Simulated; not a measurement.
# Band structure of honeycomb SnTe, 2 layers

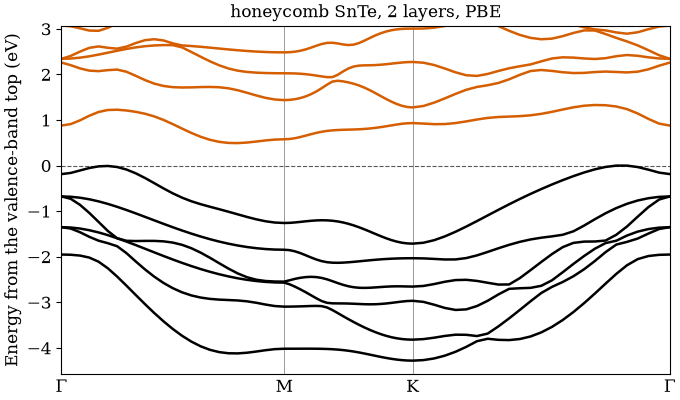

Honeycomb SnTe, 2 layers, a = 4.180 Å in the plane. These bands were computed with PBE (a plane-wave cutoff of 420 eV and 12 × 12 × 1 k-points). Zero is the top of the valence band.

Along this path the valence-band top lies between Γ and K (about 17 % of the way from Γ) and the conduction-band bottom between M and Γ (about 21 % of the way from M). The gap between them is 0.49 eV and indirect; the smallest vertical gap is 1.06 eV, at Γ. Another maximum, between Γ and M (about 21 % of the way from Γ), lies only 8 meV lower. The uppermost set of filled bands, six in number, spans 4.3 eV on these lines. Spin–orbit coupling is left out.

Cost of the run (SCF, bands and DOS, PBE, SnTe, 4 atoms, k-mesh 12×12×1, cutoff 420 eV): 29 s of wall time on 4 threads of Intel Xeon Platinum 8375C at 2.90GHz (Ice Lake), shared host.
